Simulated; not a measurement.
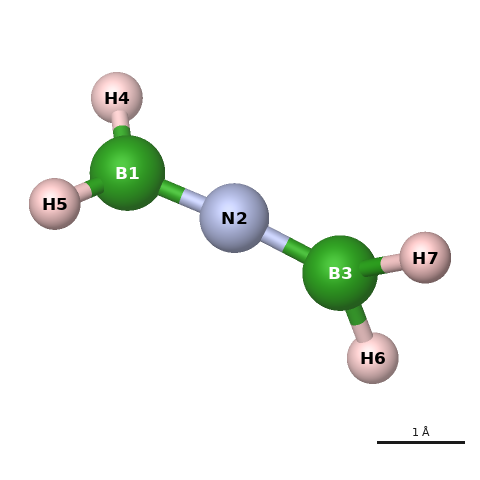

(Drawn from a calculation with the program.)

Orthographic view with a scale bar. The species has charge −1 and is a spin singlet. Geometry: atoms displaced at random (about 0.13 Å) from a stationary point of GFN2-xTB.

Write Cartesian coordinates in Å in the frame of the picture: x to the right, y up, z towards the viewer, origin at the mean of the atomic positions.

```xyz
7
B2H4N
B   -1.29   0.61  -0.12
N   -0.05   0.09  -0.01
B    1.18  -0.55   0.03
H   -1.42   1.49  -0.89
H   -2.14   0.26   0.46
H    1.56  -1.53  -0.53
H    2.17  -0.37   1.06
```

Run time: the CCSD(T)/def2-TZVPPD run behind this (7 atoms in its input) needed 95 s of wall time on 4 threads (processor not recorded). The program was a development build.
